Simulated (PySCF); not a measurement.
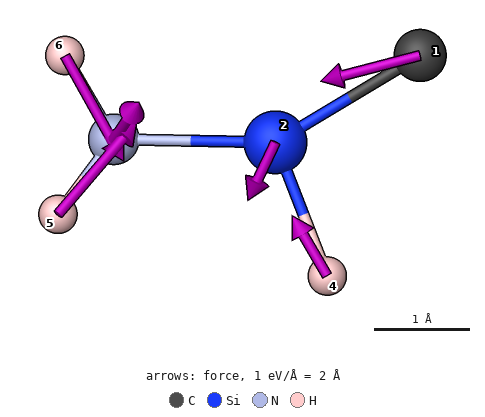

Starting geometry of CH$_{3}$NSi with the computed forces as purple arrows. The picture is a ball-and-stick view, seen face on.

All numbers below come from PySCF, RKS PBE0-D4/def2-TZVP, density fitting. 

What follows when this structure is relaxed?

It isn't relaxed: the largest force vector, on an H atom, is 0.67 eV/Å. The final displacements follow the starting forces only in part (cosine between the two patterns 0.40). The atom that moves furthest after the best rigid fit is the C atom (0.22 Å). Largest moves by element: C 0.22 Å, H 0.16 Å, N 0.15 Å, Si 0.10 Å. Near-neighbour distances that change, for instance: N–Si 1.727 → 1.692 Å, H–Si 1.512 → 1.483 Å, H–N 1.023 → 1.005 Å. Among the angles between lasting bonds that change: C–Si–H 99.4° → 113.6°, C–Si–N 148.0° → 134.6°, Si–N–H 120.8° → 124.1°. The energy falls by 7.30 kJ/mol in 14 geometry steps. The run took 100 s on 2 threads of Oxide Virtual Turin-like, with other jobs on the host.
